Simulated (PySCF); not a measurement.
**C₃H₉NSi (SMILES C1C[SiH2]CN1): density, localisation and related maps**

```yaml
atoms:
  - { symbol: C, position_ang: [-0.9592, -0.7922, 0.4859] }
  - { symbol: C, position_ang: [-1.2167, 0.5667, -0.2011] }
  - { symbol: Si, position_ang: [0.5254, 1.3021, -0.3395] }
  - { symbol: C, position_ang: [1.4185, -0.3452, 0.0652] }
  - { symbol: N, position_ang: [0.3321, -1.2860, 0.1017] }
  - { symbol: H, position_ang: [-1.7285, -1.5352, 0.2205] }
  - { symbol: H, position_ang: [-1.0420, -0.6481, 1.5866] }
  - { symbol: H, position_ang: [-1.6127, 0.4129, -1.2185] }
  - { symbol: H, position_ang: [-1.9349, 1.1934, 0.3488] }
  - { symbol: H, position_ang: [0.8324, 1.8216, -1.7089] }
  - { symbol: H, position_ang: [0.8141, 2.3927, 0.6456] }
  - { symbol: H, position_ang: [2.1510, -0.6035, -0.7177] }
  - { symbol: H, position_ang: [1.9879, -0.2700, 1.0176] }
  - { symbol: H, position_ang: [0.4326, -2.2091, -0.2861] }
```

Geometry: PBE0-D3(BJ)/def2-SVP.

Theory: PySCF, PBE0/pcSseg-1, SCF density, gas phase, non-relativistic.

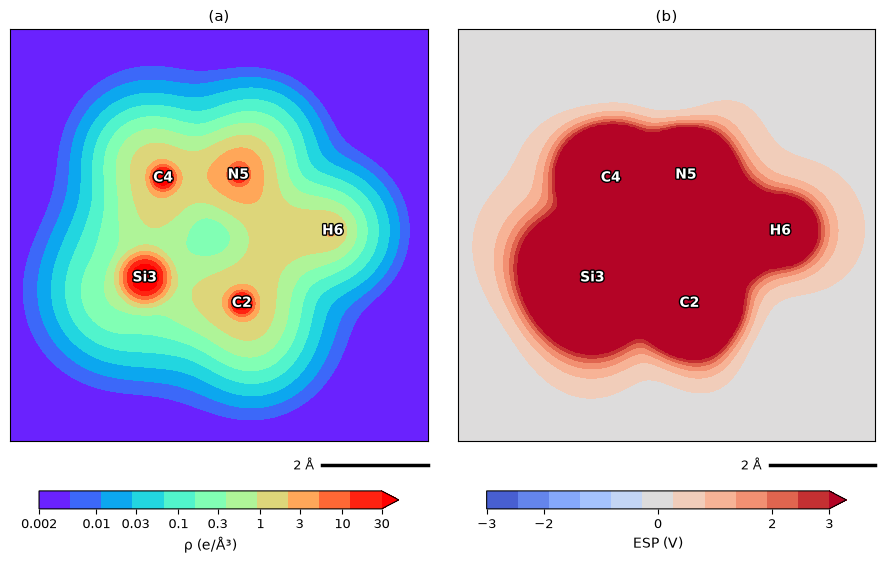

Figure 1. (a) electron density; (b) molecular electrostatic potential on the plane of atoms C2, Si3 and C4.

Question: What do the fields say about this system?

Answer: Atoms in the plane: C, Si, N and H. C–N (1.44 Å): ρ at the midpoint is about 1.9 e/Å³. C–Si (1.90 Å): the density is about 0.92 e/Å³ at the midpoint. The potential has no marked negative region in this plane.

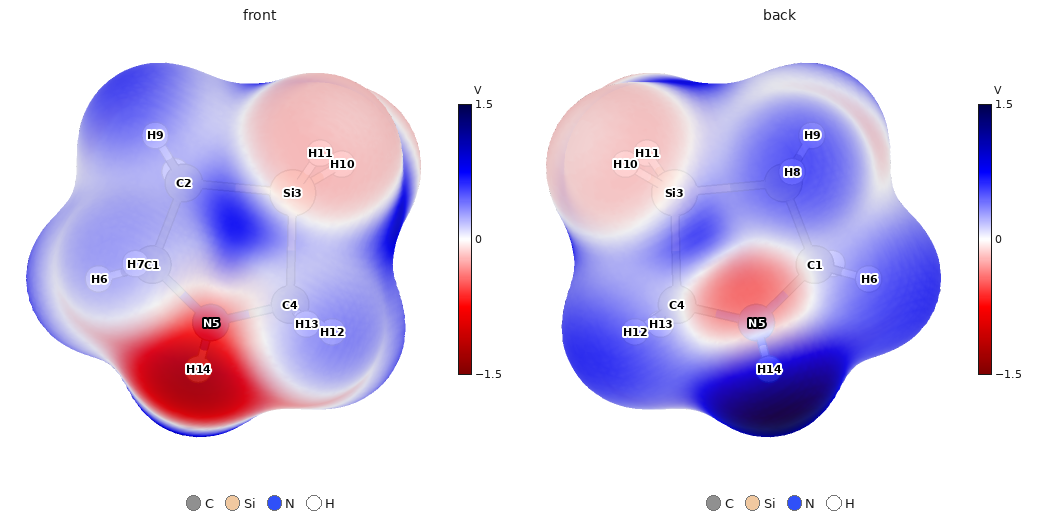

Figure 2. The molecular electrostatic potential painted on the density surface at 0.002 e/bohr³, seen from the front and from behind; the colour scale runs from red (negative) to blue (positive).

Question: Where is the surface potential most negative and most positive?

Answer: The most negative region (about −1.1 V) lies over N5, the most positive (about +1.5 V) over H14. N5 is a likely acceptor of a hydrogen bond.

Timing: the PBE0/pcSseg-1 NMR shielding run behind this (14 atoms in its input) needed 16 s of wall time on one thread of Arm Neoverse V1, with a peak memory of 0.69 GiB. The host was shared, so the time is rough.
